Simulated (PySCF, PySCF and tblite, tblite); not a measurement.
# C₈H₁₂O: conformers and averaged spectra, part 3 of 4

PySCF and tblite. Atoms count from 0.

## Step 9: Couplings, conformer 3: B3LYP/6-31G*+pcJ-1

The job: settings as JSON, then the geometry in Å.

```
{"job": {"xc": "B3LYP", "basis": {"default": "6-31G*", "H": "pcJ-1"}, "nuclei": ["H", "F", "P", "Si", "B"], "kind": "j"}, "charge": 0, "multiplicity": 1}
C      1.650778    -0.708971     1.263708
C      0.982078     0.265242     0.294726
C      1.974563     0.655592    -0.799503
C     -0.294078    -0.371017    -0.293167
C     -0.980062     0.482085    -1.316747
C     -2.263576     0.706139    -1.042706
C     -2.648920     0.042320     0.208113
O     -3.741849     0.012338     0.719167
C     -1.391081    -0.615783     0.753085
H      0.971546    -1.012558     2.055501
H      1.979465    -1.600828     0.733798
H      2.520682    -0.245010     1.722675
H      0.692089     1.169448     0.841590
H      2.909374     0.983550    -0.350540
H      2.187114    -0.194819    -1.444397
H      1.594412     1.470426    -1.409429
H      0.000497    -1.314109    -0.769512
H     -0.458351     0.838580    -2.188483
H     -2.962663     1.273697    -1.630574
H     -1.154342    -0.147121     1.708947
H     -1.576600    -1.672258     0.943279
```

The log of the run:

```text
coarse grid: 17216 points
cycle   1  E = -387.1916811463  dE =  1.253e+00  |g| = 9.009e-01  |ddm| = 4.003e+00
cycle   2  E = -386.6855567697  dE =  5.061e-01  |g| = 1.790e+00  |ddm| = 2.901e+00
cycle   3  E = -387.3513619736  dE = -6.658e-01  |g| = 2.988e-01  |ddm| = 2.281e+00
cycle   4  E = -387.3728261554  dE = -2.146e-02  |g| = 7.122e-02  |ddm| = 3.597e-01
cycle   5  E = -387.3738298836  dE = -1.004e-03  |g| = 3.205e-02  |ddm| = 9.204e-02
cycle   6  E = -387.3740814764  dE = -2.516e-04  |g| = 8.762e-03  |ddm| = 3.711e-02
cycle   7  E = -387.3741003409  dE = -1.886e-05  |g| = 2.535e-03  |ddm| = 8.749e-03
cycle   8  E = -387.3741017651  dE = -1.424e-06  |g| = 6.095e-04  |ddm| = 2.806e-03
final grid: 165336 points
cycle   9  E = -387.3026034108  dE = -6.305e-05  |g| = 8.676e-03  |ddm| = 3.871e-02
cycle  10  E = -387.3025793760  dE =  2.403e-05  |g| = 1.348e-02  |ddm| = 1.960e-02
cycle  11  E = -387.3026203550  dE = -4.098e-05  |g| = 3.465e-03  |ddm| = 1.444e-02
cycle  12  E = -387.3026228183  dE = -2.463e-06  |g| = 2.373e-04  |ddm| = 3.207e-03
cycle  13  E = -387.3026228284  dE = -1.010e-08  |g| = 1.335e-04  |ddm| = 4.363e-04
cycle  14  E = -387.3026228328  dE = -4.445e-09  |g| = 2.974e-05  |ddm| = 1.619e-04
cycle  15  E = -387.3026228330  dE = -1.564e-10  |g| = 1.455e-05  |ddm| = 3.546e-05
converged SCF energy = -387.3026228330

Indirect spin-spin couplings (Hz)
  i      j    bonds     total        FC       PSO       DSO        SD
  9 H   10 H    2    -13.625   -13.205     1.922    -2.342         -
  9 H   11 H    2    -14.035   -13.590     1.997    -2.442         -
  9 H   12 H    3      3.173     3.202     0.159    -0.188         -
  9 H   14 H    4     -0.775    -0.315     1.041    -1.501         -
  9 H   15 H    4      3.032     3.532     1.254    -1.755         -
  9 H   16 H    4     -0.227    -0.212     0.065    -0.081         -
  9 H   17 H    5     -0.309     0.025     0.852    -1.185         -
  9 H   18 H    6     -0.276     0.034     0.663    -0.974         -
  9 H   19 H    5      0.529    -0.277    -1.910     2.716         -
  9 H   20 H    5      0.636     0.270    -0.848     1.214         -
 10 H   11 H    2    -13.815   -13.369     1.997    -2.444         -
 10 H   12 H    3     12.711    13.575     1.789    -2.653         -
 10 H   13 H    4     -0.287    -0.206     0.156    -0.237         -
 10 H   15 H    4     -0.538    -0.058     1.107    -1.587         -
 10 H   16 H    4      0.296    -0.272    -1.245     1.813         -
 10 H   17 H    5     -0.161     0.007     0.487    -0.656         -
 10 H   18 H    6     -0.304     0.005     0.687    -0.996         -
 11 H   12 H    3      3.753     3.761     0.128    -0.136         -
 11 H   13 H    4      0.280    -0.171    -1.093     1.544         -
 11 H   14 H    4     -0.477    -0.247     0.503    -0.733         -
 11 H   15 H    4     -0.384     0.042     0.955    -1.381         -
 11 H   16 H    4     -0.322     0.084     0.998    -1.404         -
 11 H   17 H    5     -0.330    -0.065     0.744    -1.010         -
 12 H   13 H    3      2.268     2.364     0.293    -0.389         -
 12 H   14 H    3     12.296    13.147     1.782    -2.632         -
 12 H   15 H    3      4.866     4.791    -0.036     0.110         -
 12 H   16 H    3     10.054    10.820     1.707    -2.473         -
 12 H   17 H    4     -0.275    -0.173     0.298    -0.400         -
 12 H   19 H    4      0.391    -0.292    -1.458     2.140         -
 12 H   20 H    4     -0.320     0.021     0.873    -1.213         -
 13 H   14 H    2    -14.274   -13.834     1.983    -2.423         -
 13 H   15 H    2    -14.334   -13.906     2.000    -2.428         -
 13 H   16 H    4     -0.714    -0.344     0.922    -1.291         -
 13 H   18 H    6     -0.294    -0.008     0.649    -0.935         -
 13 H   20 H    5     -0.321    -0.023     0.809    -1.107         -
 14 H   15 H    2    -12.961   -12.534     1.967    -2.395         -
 14 H   16 H    4      0.223    -0.325    -1.172     1.719         -
 14 H   17 H    5      0.311     0.014    -0.591     0.888         -
 14 H   18 H    6     -0.275    -0.024     0.547    -0.797         -
 14 H   19 H    5     -0.312    -0.032     0.750    -1.029         -
 14 H   20 H    5     -0.166    -0.003     0.470    -0.633         -
 15 H   16 H    4     -0.371    -0.188     0.489    -0.672         -
 15 H   17 H    5      0.795    -0.036    -1.842     2.673         -
 15 H   20 H    5     -0.249     0.076     0.842    -1.167         -
 16 H   17 H    3      3.283     3.346     0.383    -0.446         -
 16 H   18 H    4     -3.353    -2.755     1.060    -1.658         -
 16 H   19 H    3      1.548     2.147     1.327    -1.926         -
 16 H   20 H    3      7.065     6.732    -0.528     0.861         -
 17 H   18 H    3      6.473     6.961     0.354    -0.841         -
 17 H   19 H    4     -0.485     0.088     1.175    -1.747         -
 17 H   20 H    4     -0.387     0.193     1.209    -1.789         -
 18 H   19 H    4     -0.609    -0.014     1.127    -1.723         -
 18 H   20 H    4     -0.560     0.075     1.216    -1.851         -
 19 H   20 H    2    -20.224   -20.142     1.630    -1.712         -
```

It took 2.1 min on 1 thread of Intel Xeon at 2.50GHz, shared host; peak memory 1.1 GiB.

This run: HOMO -6.45 eV, LUMO -1.23 eV; dipole 3.69 D.

## Step 10: The ensemble: properties at PBE0/pcSseg-1

The job: settings as JSON, then the geometry in Å.

```
{"job": {"study": "conf", "smiles": "CC(C)[C@@H]1C=CC(=O)C1", "search": {"seed": 9899, "n_embed": 60, "ff_keep": 14, "window": 3.0, "nmax": 4, "temps": [150, 200, 250, 298.15, 400], "t_ref": 298.15, "order": 0.001}, "level": {"nmr": {"xc": "PBE0", "basis": "pcSseg-1"}, "j": {"xc": "B3LYP", "basis": {"default": "6-31G*", "H": "pcJ-1"}, "nuclei": ["H", "F", "P", "Si", "B"]}}, "kind": "conf"}, "charge": 0, "multiplicity": 1}
C     -0.975999     1.523527    -0.098023
C     -1.070717     0.132377     0.524178
C     -2.200414    -0.672938    -0.113147
C      0.266588    -0.634859     0.444927
C      1.371281     0.107313     1.132068
C      2.426277     0.324186     0.349840
C      2.201598    -0.242781    -0.986207
O      2.958135    -0.227823    -1.926465
C      0.816711    -0.871134    -0.966625
H     -1.908637     2.061720     0.055137
H     -0.170179     2.094515     0.357256
H     -0.792062     1.468429    -1.167775
H     -1.299900     0.255453     1.589627
H     -2.286799    -1.652110     0.352727
H     -3.146901    -0.151687     0.010116
H     -2.027292    -0.813938    -1.177020
H      0.114435    -1.592382     0.957401
H      1.270121     0.417724     2.159343
H      3.336280     0.833759     0.611573
H      0.207441    -0.411846    -1.742876
H      0.901115    -1.930562    -1.209710
```

The log of the run:

```text
conformer  sym    E(xTB)   E(DFT)   G(298.15 K)  weight  dipole/D
    1     C1      0.000    0.000    0.000   0.5505    3.980
    2     C1      0.009    0.402    0.540   0.2211    3.939
    3     C1      0.283    0.455    0.521   0.2284    3.981

mean shielding (ppm) by class
class atoms           150 K      200 K      250 K   298.15 K      400 K
  0 C  0            168.359    167.655    167.185    166.867    166.434
  1 C  1            151.914     151.64    151.455     151.33    151.158
  2 C  2            164.003    164.258    164.427    164.539    164.692
  3 C  3            136.007    135.925    135.869     135.83    135.777
  4 C  4              9.421      9.754      9.975     10.124     10.327
  5 C  5             44.883     44.796     44.739     44.701      44.65
  6 C  6            -24.325    -24.268     -24.23    -24.204    -24.168
  7 O  7           -295.558   -295.343   -295.199   -295.102   -294.968
  8 C  8            148.684     148.04    147.611    147.321    146.925
  9 H  9,10,11       30.919     30.884      30.86     30.845     30.823
 10 H  12            29.988     30.027     30.054     30.072     30.097
 11 H  13,14,15      30.717     30.729     30.737     30.742     30.749
 12 H  16            28.856     28.892     28.916     28.932     28.955
 13 H  17            23.883     23.865     23.853     23.845     23.834
 14 H  18            25.428     25.425     25.423     25.422      25.42
 15 H  19            29.754     29.764     29.772     29.777     29.784
 16 H  20            29.492     29.461     29.441     29.427     29.408
```

The search (ETKDG and KDG, MMFF94s, GFN2-xTB) embedded 60 structures, kept 3 distinct ones after the force field and 3 after xTB; 3 were carried on (window 3.0 kcal/mol at the search's own energies). Energies: PBE0/pcSseg-1 with D3(BJ).

The conformers at 298 K:

```tsv
no.	group	mirror pair	ΔE xTB	ΔE DFT	ΔG	weight (%)	μ (D)	C0–C1–C3–C8 (°)	A, B, C (GHz)
1	C1	no	0.00	0.00	0.00	55.0	3.98	-60	3.08, 1.09, 1.01
2	C1	no	0.01	0.40	0.54	22.1	3.94	168	3.48, 1.04, 1.00
3	C1	no	0.28	0.46	0.52	22.8	3.98	66	3.49, 1.03, 0.84
```

Energies in kcal/mol. ΔG holds xTB vibrations and rotation, symmetry numbers and mirror pairs.

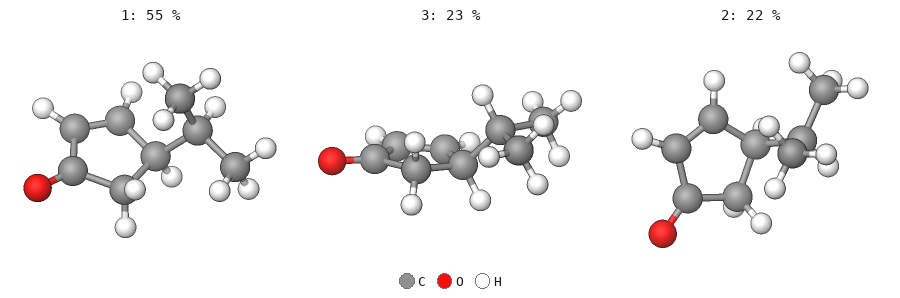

Conformers, most populated first.

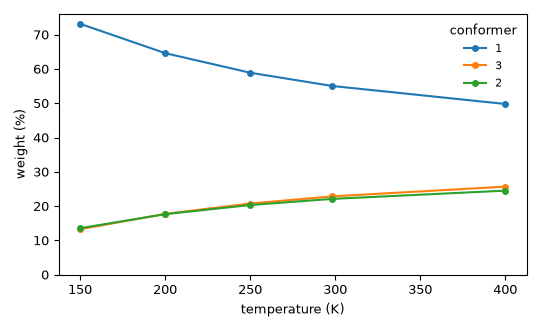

Weights against temperature.

Other ways of weighting, at the same temperature:

```tsv
scheme	1	3	2	mean μ (D)
DFT free energy	55	23	22	3.97
DFT energy, symmetry counted	51	24	26	3.97
DFT energy alone	51	24	26	3.97
xTB energy, symmetry counted	38	24	38	3.96
xTB free energy	43	24	33	3.97
lowest conformer only	100	0	0	3.98
equal weights	33	33	33	3.97
```

Shifts against references run at the same level ($^{17}$O H2O 336.1, $^{1}$H TMS 31.72, $^{13}$C TMS 186.9 ppm of shielding), by class of atoms, at 298 K:

```tsv
atoms	environment	no. 1	no. 3	no. 2	average
C6	ketone carbonyl carbon	211.4	210.7	210.9	211.1
C4	β carbon of a C=C–C=O unit	178.6	175.4	173.8	176.8
C5	α carbon of a C=C–C=O unit	141.8	142.0	143.6	142.2
C3	allylic sp3 CH	50.7	53.0	50.2	51.1
C8	sp3 CH2 α to a carbonyl	36.2	43.8	43.7	39.6
C1	sp3 CH	34.2	39.1	35.5	35.6
C2	methyl carbon	23.8	22.8	18.6	22.4
C0	methyl carbon	16.4	25.1	24.0	20.1
H17	hydrogen on a β carbon of a C=C–C=O unit	7.78	8.09	7.88	7.87
H18	hydrogen on an α carbon of a C=C–C=O unit	6.28	6.29	6.35	6.29
H16	hydrogen on an allylic sp3 CH	2.97	2.27	2.86	2.79
H20	hydrogen on an sp3 CH2 α to a carbonyl	2.13	2.46	2.51	2.29
H19	hydrogen on an sp3 CH2 α to a carbonyl	2.00	1.86	1.88	1.94
H12	hydrogen on an sp3 CH	1.85	1.11	1.69	1.64
H13, H14, H15	hydrogen on a methyl carbon	1.04	1.13	0.64	0.97
H9, H10, H11	hydrogen on a methyl carbon	0.69	1.05	1.15	0.87
O7	ketone oxygen	632.3	628.9	630.8	631.2
```

Couplings (Hz, B3LYP/6-31G*+pcJ-1; one pair named for each class), from conformers that hold 100 % of the weight:

```tsv
pair	bonds	no. 1	no. 3	no. 2	average
H19–H20	2	-20.9	-20.2	-20.7	-20.7
H9–H10	2	-14.0	-13.8	-13.8	-13.9
H13–H14	2	-13.8	-13.9	-13.9	-13.8
H16–H20	3	7.7	7.1	7.7	7.6
H9–H12	3	7.0	6.5	7.0	6.9
H12–H13	3	6.9	6.5	6.9	6.8
H17–H18	3	6.3	6.5	6.5	6.4
H12–H16	3	4.0	10.1	2.7	5.1
H16–H17	3	3.4	3.3	3.6	3.4
H16–H19	3	1.2	1.6	0.7	1.2
H16–H18	4	-3.3	-3.4	-3.1	-3.3
H18–H20	4	-0.7	-0.6	-0.7	-0.6
H17–H20	4	-0.6	-0.4	-0.7	-0.6
H18–H19	4	-0.6	-0.6	-0.5	-0.6
```

Effective distances for nuclear Overhauser effects, ⟨r⁻⁶⟩^(−1/6) over all pairs of two classes (Å): H19···H20 1.75; H16···H20 2.34; H12···H16 2.51; H9···H12 2.59; H12···H13 2.59; H16···H17 2.61; H17···H18 2.61; H9···H19 2.74.

## Step 11: Shieldings, conformer 1: LDA/pcSseg-1 in cyclohexane

The job: settings as JSON, then the geometry in Å.

```
{"job": {"xc": "LDA", "basis": "pcSseg-1", "solvent": "cyclohexane", "scf": {"aux": "def2-universal-jkfit"}, "kind": "nmr", "pop": false}, "charge": 0, "multiplicity": 1}
C     -0.975999     1.523527    -0.098023
C     -1.070717     0.132377     0.524178
C     -2.200414    -0.672938    -0.113147
C      0.266588    -0.634859     0.444927
C      1.371281     0.107313     1.132068
C      2.426277     0.324186     0.349840
C      2.201598    -0.242781    -0.986207
O      2.958135    -0.227823    -1.926465
C      0.816711    -0.871134    -0.966625
H     -1.908637     2.061720     0.055137
H     -0.170179     2.094515     0.357256
H     -0.792062     1.468429    -1.167775
H     -1.299900     0.255453     1.589627
H     -2.286799    -1.652110     0.352727
H     -3.146901    -0.151687     0.010116
H     -2.027292    -0.813938    -1.177020
H      0.114435    -1.592382     0.957401
H      1.270121     0.417724     2.159343
H      3.336280     0.833759     0.611573
H      0.207441    -0.411846    -1.742876
H      0.901115    -1.930562    -1.209710
```

The log of the run:

```text
final grid: 165336 points
cycle   1  E = -383.5915046526  dE =  1.001e+00  |g| = 9.995e-01  |ddm| = 4.174e+00
cycle   2  E = -382.7840795635  dE =  8.074e-01  |g| = 2.143e+00  |ddm| = 4.254e+00
cycle   3  E = -383.7447327430  dE = -9.607e-01  |g| = 5.412e-01  |ddm| = 3.696e+00
cycle   4  E = -383.8103966213  dE = -6.566e-02  |g| = 9.320e-02  |ddm| = 5.709e-01
cycle   5  E = -383.8109744371  dE = -5.778e-04  |g| = 7.666e-02  |ddm| = 1.561e-01
cycle   6  E = -383.8124028779  dE = -1.428e-03  |g| = 2.358e-02  |ddm| = 9.017e-02
cycle   7  E = -383.8125447205  dE = -1.418e-04  |g| = 6.099e-03  |ddm| = 2.445e-02
cycle   8  E = -383.8125532938  dE = -8.573e-06  |g| = 1.219e-03  |ddm| = 6.728e-03
cycle   9  E = -383.8125536298  dE = -3.359e-07  |g| = 3.775e-04  |ddm| = 1.585e-03
cycle  10  E = -383.8125536608  dE = -3.101e-08  |g| = 1.058e-04  |ddm| = 4.108e-04
cycle  11  E = -383.8125536634  dE = -2.609e-09  |g| = 2.054e-05  |ddm| = 1.368e-04
cycle  12  E = -383.8125536635  dE = -8.902e-11  |g| = 8.935e-06  |ddm| = 3.010e-05
converged SCF energy = -383.8125536635

GIAO shielding tensors (ppm)
atom      isotropic    diamagn.    paramagn.     s11        s22        s33       span
  0 C      167.328     249.696     -82.368    152.234    160.483    189.268     37.033
  1 C      146.333     247.093    -100.759    140.028    143.277    155.694     15.667
  2 C      158.811     248.005     -89.194    139.876    149.971    186.585     46.709
  3 C      126.060     249.451    -123.390    108.640    126.451    143.089     34.449
  4 C       -5.759     255.876    -261.634   -133.057    -22.247    138.027    271.084
  5 C       36.199     255.310    -219.111    -59.684     37.261    131.020    190.704
  6 C      -36.182     249.354    -285.536   -104.139    -52.634     48.227    152.366
  7 O     -287.182     395.463    -682.644   -863.899   -340.564    342.918   1206.817
  8 C      143.713     253.588    -109.875    128.183    136.462    166.493     38.310
  9 H       30.475      29.815       0.661     26.206     27.751     37.469     11.263
 10 H       30.487      31.117      -0.630     24.908     30.094     36.460     11.552
 11 H       30.774      31.367      -0.593     26.697     30.238     35.386      8.689
 12 H       29.077      32.519      -3.442     25.952     26.653     34.626      8.674
 13 H       30.129      29.818       0.310     26.066     27.341     36.979     10.912
 14 H       30.060      28.984       1.076     25.719     27.512     36.949     11.229
 15 H       30.434      30.535      -0.101     26.250     30.017     35.034      8.784
 16 H       27.913      32.300      -4.387     24.816     26.089     32.834      8.018
 17 H       23.130      31.638      -8.508     17.811     24.156     27.424      9.613
 18 H       24.959      30.260      -5.300     23.252     24.783     26.843      3.591
 19 H       29.092      32.112      -3.020     24.638     30.992     31.647      7.010
 20 H       29.034      29.960      -0.926     24.629     27.558     34.914     10.285
```

It took 51 s on 1 thread of Intel Xeon at 2.50GHz, shared host; peak memory 1 GiB.

In short: HOMO -5.68 eV, LUMO -2.53 eV; dipole 4.43 D.

## Step 12: Single-point energy, conformer 1: OLYP/cc-pVDZ in cyclohexane

Changed since step 11:

```diff
@@ -1,2 +1,2 @@
-{"job": {"xc": "LDA", "basis": "pcSseg-1", "solvent": "cyclohexane", "scf": {"aux": "def2-universal-jkfit"}, "kind": "nmr", "pop": false}, "charge": 0, "multiplicity": 1}
+{"job": {"xc": "OLYP", "basis": "cc-pVDZ", "solvent": "cyclohexane", "kind": "sp"}, "charge": 0, "multiplicity": 1}
 C     -0.975999     1.523527    -0.098023
```

The log of the run:

```text
coarse grid: 17216 points
cycle   1  E = -386.9428483898  dE =  1.029e+00  |g| = 9.420e-01  |ddm| = 9.002e+00
cycle   2  E = -386.1563469503  dE =  7.865e-01  |g| = 2.060e+00  |ddm| = 5.179e+00
cycle   3  E = -387.0915228246  dE = -9.352e-01  |g| = 4.739e-01  |ddm| = 3.853e+00
cycle   4  E = -387.1467271787  dE = -5.520e-02  |g| = 9.586e-02  |ddm| = 8.538e-01
cycle   5  E = -387.1476064270  dE = -8.792e-04  |g| = 7.372e-02  |ddm| = 2.295e-01
cycle   6  E = -387.1489675466  dE = -1.361e-03  |g| = 2.135e-02  |ddm| = 1.318e-01
cycle   7  E = -387.1490906807  dE = -1.231e-04  |g| = 5.525e-03  |ddm| = 3.477e-02
cycle   8  E = -387.1490978634  dE = -7.183e-06  |g| = 1.315e-03  |ddm| = 9.709e-03
final grid: 165336 points
cycle   9  E = -387.1590234919  dE = -6.019e-06  |g| = 2.702e-02  |ddm| = 1.409e-01
cycle  10  E = -387.1580298308  dE =  9.937e-04  |g| = 7.274e-02  |ddm| = 1.334e-01
cycle  11  E = -387.1591740807  dE = -1.144e-03  |g| = 8.365e-03  |ddm| = 9.947e-02
cycle  12  E = -387.1591912165  dE = -1.714e-05  |g| = 9.039e-04  |ddm| = 1.436e-02
cycle  13  E = -387.1591913529  dE = -1.364e-07  |g| = 5.096e-04  |ddm| = 1.916e-03
cycle  14  E = -387.1591914221  dE = -6.914e-08  |g| = 1.426e-04  |ddm| = 8.776e-04
cycle  15  E = -387.1591914271  dE = -5.026e-09  |g| = 4.200e-05  |ddm| = 2.596e-04
cycle  16  E = -387.1591914275  dE = -4.181e-10  |g| = 1.108e-05  |ddm| = 7.621e-05
converged SCF energy = -387.1591914275
```

Wall time 45 s (1 thread of Intel Xeon at 2.50GHz, shared host); peak memory 0.8 GiB.

Key values: HOMO -5.05 eV, LUMO -1.82 eV; dipole 3.93 D.

## Step 13: Shieldings, conformer 2: LDA/pcSseg-1 in cyclohexane

The job: settings as JSON, then the geometry in Å.

```
{"job": {"xc": "LDA", "basis": "pcSseg-1", "solvent": "cyclohexane", "scf": {"aux": "def2-universal-jkfit"}, "kind": "nmr", "pop": false}, "charge": 0, "multiplicity": 1}
C     -2.153900    -0.961926    -0.109275
C     -1.155179     0.193030    -0.145837
C     -0.958235     0.766187     1.255375
C      0.185828    -0.253494    -0.770880
C      0.997236    -1.109481     0.151540
C      2.183400    -0.582979     0.448910
C      2.365347     0.702998    -0.235934
O      3.307662     1.452690    -0.153394
C      1.127232     0.915053    -1.093217
H     -3.108947    -0.617027     0.280272
H     -2.318412    -1.365171    -1.106255
H     -1.797605    -1.763352     0.533090
H     -1.566815     0.977191    -0.791786
H     -0.211137     1.555683     1.258244
H     -1.893560     1.180449     1.624796
H     -0.631899    -0.011039     1.942826
H     -0.050524    -0.820850    -1.678096
H      0.618762    -2.049252     0.517701
H      2.934490    -0.999155     1.096300
H      0.687877     1.889357    -0.883460
H      1.429459     0.918032    -2.141393
```

The log of the run:

```text
final grid: 165336 points
cycle   1  E = -383.5914429647  dE =  9.999e-01  |g| = 9.980e-01  |ddm| = 4.171e+00
cycle   2  E = -382.7971093857  dE =  7.943e-01  |g| = 2.130e+00  |ddm| = 4.288e+00
cycle   3  E = -383.7442694740  dE = -9.472e-01  |g| = 5.417e-01  |ddm| = 3.729e+00
cycle   4  E = -383.8096879347  dE = -6.542e-02  |g| = 9.246e-02  |ddm| = 5.664e-01
cycle   5  E = -383.8100567364  dE = -3.688e-04  |g| = 8.078e-02  |ddm| = 1.571e-01
cycle   6  E = -383.8116754566  dE = -1.619e-03  |g| = 2.273e-02  |ddm| = 9.239e-02
cycle   7  E = -383.8118084836  dE = -1.330e-04  |g| = 5.566e-03  |ddm| = 2.240e-02
cycle   8  E = -383.8118155136  dE = -7.030e-06  |g| = 1.198e-03  |ddm| = 6.118e-03
cycle   9  E = -383.8118158403  dE = -3.267e-07  |g| = 3.266e-04  |ddm| = 1.468e-03
cycle  10  E = -383.8118158628  dE = -2.244e-08  |g| = 1.067e-04  |ddm| = 3.709e-04
cycle  11  E = -383.8118158654  dE = -2.613e-09  |g| = 2.072e-05  |ddm| = 1.285e-04
cycle  12  E = -383.8118158654  dE = -8.447e-11  |g| = 9.906e-06  |ddm| = 2.788e-05
converged SCF energy = -383.8118158654

GIAO shielding tensors (ppm)
atom      isotropic    diamagn.    paramagn.     s11        s22        s33       span
  0 C      159.051     248.326     -89.275    136.394    153.737    187.021     50.627
  1 C      144.630     246.868    -102.238    131.170    146.527    156.192     25.021
  2 C      164.672     249.914     -85.243    151.897    160.567    181.551     29.654
  3 C      126.845     249.246    -122.401    115.246    127.591    137.700     22.454
  4 C       -0.954     256.966    -257.920   -132.065    -23.358    152.562    284.626
  5 C       33.796     254.523    -220.726    -62.410     33.200    130.598    193.009
  6 C      -35.381     250.011    -285.393   -104.829    -51.982     50.667    155.496
  7 O     -285.182     395.107    -680.289   -864.539   -337.311    346.304   1210.844
  8 C      134.990     253.302    -118.312    118.376    127.524    159.071     40.695
  9 H       30.024      28.991       1.032     25.652     27.675     36.744     11.091
 10 H       29.989      29.813       0.176     25.811     27.506     36.649     10.838
 11 H       30.157      30.765      -0.608     26.271     28.911     35.290      9.019
 12 H       29.289      32.523      -3.234     25.180     28.369     34.319      9.139
 13 H       30.420      31.447      -1.027     25.187     30.103     35.970     10.783
 14 H       30.392      29.904       0.488     26.063     27.683     37.429     11.366
 15 H       31.008      31.399      -0.391     27.078     30.210     35.736      8.658
 16 H       28.042      32.568      -4.526     23.656     27.860     32.609      8.953
 17 H       22.998      32.146      -9.148     17.539     23.208     28.246     10.707
 18 H       24.864      30.538      -5.673     22.952     24.800     26.841      3.889
 19 H       29.276      31.523      -2.246     25.410     29.936     32.482      7.073
 20 H       28.590      29.363      -0.773     24.367     27.102     34.299      9.932
```

It took 49 s on 1 thread of Intel Xeon at 2.50GHz, shared host; peak memory 1 GiB.

In short: HOMO -5.65 eV, LUMO -2.54 eV; dipole 4.38 D.

[end of part 3 of 4]
